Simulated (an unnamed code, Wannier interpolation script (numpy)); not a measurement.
# Spin Hall response of 1T TiSe2 monolayer, part 2 of 2

Wanted: a Wannier model of 1T TiSe2 monolayer with spin–orbit coupling and its spin Hall conductivity.

unnamed code; PBE, plane waves, spinors with spin–orbit coupling; Wannier interpolation.

So far. Step 5 (Topological invariants): The Z₂ index is 1: the filled bands are those of a quantum spin Hall system, with protected edge states across the direct gap. But these bands overlap the next ones in energy by 0.45 eV, so the system conducts: the index belongs to the lowest 44 bands, and no quantised response follows. Step 6 (Overlaps and projections): The run wrote the overlaps, projections and energies for the next step.

## 7. Interpolation on dense meshes

Level of this step: Wannier interpolation of PBE plane-wave DFT on spinors with spin-orbit coupling, PAW potentials; rigid bands, intrinsic parts (Wannier interpolation script (numpy)).

Now the model is summed over the zone. Several meshes show the convergence; the finer ones use the symmetry of the state to skip equivalent points.

A script picks the subspace from the projections, lowers the spread by a short descent, and takes spin and orbital operators from the orthonormalised projections. Pairs of states closer than 0.02 eV are damped in the spin and orbital sums (the key broadening serves the optics alone). Meshes are rounded to multiples of the Wannier mesh, and the results are averaged over the point group, which imposes its zeros and equalities. The tops of the windows are set anew from the energies on the Wannier mesh. The cell holds 16.2 Å along the normal, vacuum included. Logs give S/cm of that cell; tables and results give the sheet's conductance, and components with a current or field along the normal have no meaning.

berry.in

```
seed = w
model = projections
fermi_energy = 0.16276
temperature = 100
threads = 4
electrons = 16
meshes = 55 55 1  115 115 1  170 170 1
reduce_mesh = true
outer_window = -13.57 12.02
frozen_window = -13.57 3.16
subspace_iterations = 15
spread_steps = 150
start = atomic
broadening = 0.1
bands_file = bands.tsv
path = 0 0 0  0.5 0 0  0.33333333 0.33333333 0  0 0 0
check_window = 1.5
```

Started as:

```
$ python berry.py berry.in
```

Output:

```text
Wannier interpolation of Berry-phase quantities

 bands 80, functions 28, k-points 25 (5 5 1), neighbours 8
 states in the outer window: 46 to 50; frozen: 22 to 24
 subspace: Omega_I = 36.3684 A^2 after 15 iterations; least singular value of the projections 2.98e-01; spread descent 99 steps; share on the trial orbitals 0.9854
 total spread 42.8621 A^2
   n      centre (A)                     spread (A^2)
   1    0.0000    0.0000    8.1150     4.3991
   2    0.0000    0.0000    8.1150     4.3991
   3    0.0000    0.0000    8.1150     1.0844
   4    0.0000    0.0000    8.1150     1.0844
   5    0.0000    0.0000    8.1150     1.0286
   6    0.0000    0.0000    8.1150     1.0286
[...]
sums are averaged over 24 operations of the point group (12 with time reversal)
 Fermi level of the model for 16 electrons at 100 K: 0.2189 eV (+56 meV from the typed one)

 bands on the path within 1.5 eV of the Fermi level: miss against the run's own, r.m.s. 11.2 meV, largest 46 meV (682 levels)
 model ready after 2 s

 anomalous Hall conductivity at the Fermi level (S/cm)
   mesh            T = 0: yz          zx          xy    |  T: yz          zx          xy       seconds   points summed
   55   55    1          0.0         0.0         0.0  |         0.0         0.0         0.0       0.9      3025
  115  115    1          0.0         0.0         0.0  |         0.0         0.0         0.0       0.5      1400
  170  170    1          0.0         0.0         0.0  |         0.0         0.0         0.0       0.8      2850
 mesh 55 55 1: spin Hall z:xy x:yz y:zx      47.2       1.2       2.3; orbital    -254.1     -13.6    -433.0; Nernst   0.000   0.000   0.000
 mesh 115 115 1: spin Hall z:xy x:yz y:zx      52.4       1.1       2.3; orbital    -245.1     -13.6    -434.9; Nernst   0.000   0.000   0.000
 mesh 170 170 1: spin Hall z:xy x:yz y:zx      52.4       1.1       2.3; orbital    -245.3     -13.6    -435.0; Nernst   0.000   0.000   0.000
 largest part removed by the averaging on the shifted mesh 55 55 1 (noise of model and mesh): ahc 0, shc 1, ohc 19

 at the Fermi level, T = 100 K: states below 16.000, density of states 1.191 /eV a cell
[...]
plasma energies xx yy zz (eV):    1.593    1.593    0.000
[...]
spin Hall conductivity ((hbar/e) S/cm); rows current, columns field
   x         2.7        0.0        0.0
             0.0       -2.7        1.1
             0.0       -2.3        0.0
   y         0.0       -2.7       -1.1
            -2.7        0.0        0.0
             2.3        0.0        0.0
   z         0.0       52.4        0.0
           -52.4        0.0        0.0
             0.0        0.0        0.0
 orbital (atom-centred) Hall conductivity ((hbar/e) S/cm); rows current, columns field
   x      -204.3        0.0        0.0
             0.0      204.3      -13.6
             0.0      435.0        0.0
   y         0.0      204.3       13.6
           204.3        0.0        0.0
          -435.0        0.0        0.0
   z         0.0     -245.3        0.0
           245.3        0.0        0.0
             0.0        0.0        0.0
[...]
done after 4 s
```

The job ended after 4.8 s (4 threads of AMD EPYC 9R14 (Zen 4), shared host; peak memory 0.15 GiB).

Counting electrons on the dense mesh moves the Fermi energy by +56 meV from the typed one; the mesh and smearing of the self-consistent run and the miss of the model all enter. All sums of the script use the moved value.

The model follows the run's bands within 1.5 eV of the Fermi energy to 11 meV r.m.s. and 46 meV at worst, inside the 50 and 400 meV that were set as limits.

Wannier model against the run's bands. The electronic bands at the labelled points (eV, zero at the Fermi level of the self-consistent run; # counts the bands kept):

```tsv
point	#9	#10	#11	#12	#13	#14	#15	#16
Γ	0.35	0.35	0.49	0.49	0.49	0.49	0.66	0.66
M	-1.90	-1.90	-1.02	-1.02	0.01	0.01	1.38	1.38
K	-2.24	-2.24	-2.19	-2.19	1.15	1.15	1.45	1.45
Γ	0.35	0.35	0.49	0.49	0.49	0.49	0.66	0.66
```

The same for DFT:

```tsv
point	#9	#10	#11	#12	#13	#14	#15	#16
Γ	0.35	0.35	0.49	0.49	0.49	0.49	0.66	0.66
M	-1.86	-1.86	-1.01	-1.01	0.01	0.01	1.38	1.38
K	-2.23	-2.23	-2.20	-2.20	1.15	1.15	1.44	1.44
Γ	0.35	0.35	0.49	0.49	0.49	0.49	0.66	0.66
```

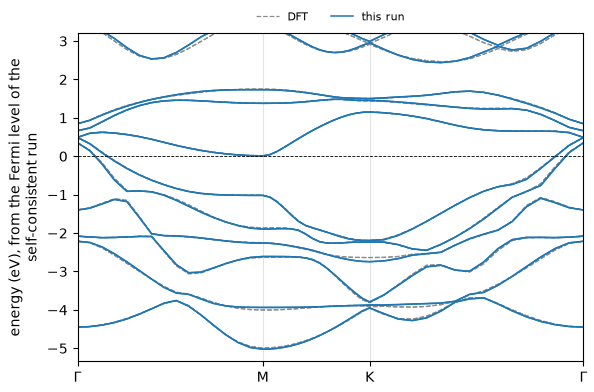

Electronic bands along the path; dashed: DFT.

On the meshes from coarse to fine the spin Hall component z:xy at 100 K reads 0.198, 0.220 and 0.220 (hbar/e) e²/h. The last step changes it by under 1 %, so at the Fermi energy the sum has settled for this model.

T = 100 K, mesh [170, 170, 1]. Spin Hall conductivity, z:xy against shift of the Fermi energy, zero at the neutral filling:

```tsv
shift of the Fermi energy (eV)	spin Hall conductivity, z:xy ((hbar/e) e²/h)
-1.50	-0.332
-1.25	0.087
-1.00	0.526
-0.75	0.164
-0.50	0.217
-0.25	0.254
0.00	0.220
0.25	-0.287
0.50	-0.688
0.75	0.137
1.00	-0.093
1.25	0.076
1.50	-0.351
```

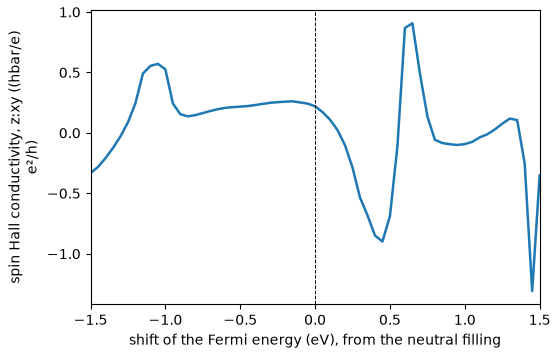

Spin Hall conductivity, z:xy, plotted against shift of the Fermi energy.

## 8. By hand

The log gives 52.4 (ħ/e) × S/cm for a cell 16.23 Å high. A sheet's conductance is that value times the height: 52.4 S/cm × 16.23×10⁻⁸ cm = 0.850×10⁻⁵ S. One quantum is e²/h = 3.874×10⁻⁵ S, so the sheet carries 0.220 (ħ/e) × e²/h, whatever the vacuum.

## 9. What came out

```json
{"spin Hall conductivity z:xy (spin:current,field) at 100 K": "0.22 (hbar/e) e²/h", "Wannier functions": "28, miss along the path 11 meV r.m.s. near the Fermi energy", "direct gap above the lowest 44 bands": "open", "Z₂ index of the sheet": "1"}
```

The spin Hall conductivity z:xy is 0.22 (hbar/e) e²/h. The Z₂ index is 1: the filled bands are those of a quantum spin Hall system, with protected edge states across the direct gap. But these bands overlap the next ones in energy by 0.45 eV, so the system conducts: the index belongs to the lowest 44 bands, and no quantised response follows. Semilocal functionals can invert narrow gaps falsely. Only the intrinsic part is computed; wherever there are carriers, scattering adds side-jump and skew parts of either sign.

[Logs and program files are shortened in this print: banners, set-up blocks, solver, clock and traceback lines can be left out without a mark of their own.]

[Logs are printed without paths, hosts, clocks, repeated set-up lines and the standing remarks that a program may print on its own settings, such as how far it seeks lower states.]

[Hosts, paths, dates, database ids (printed as entryN), source tags and the programs' standing remarks are cut or masked in the printed files.]

[Where a cell is said to come from a database of computed structures, the database is the Materials Project.]

[Lattice constants of own cells that a recipe calls measured were typed without a cited source.]
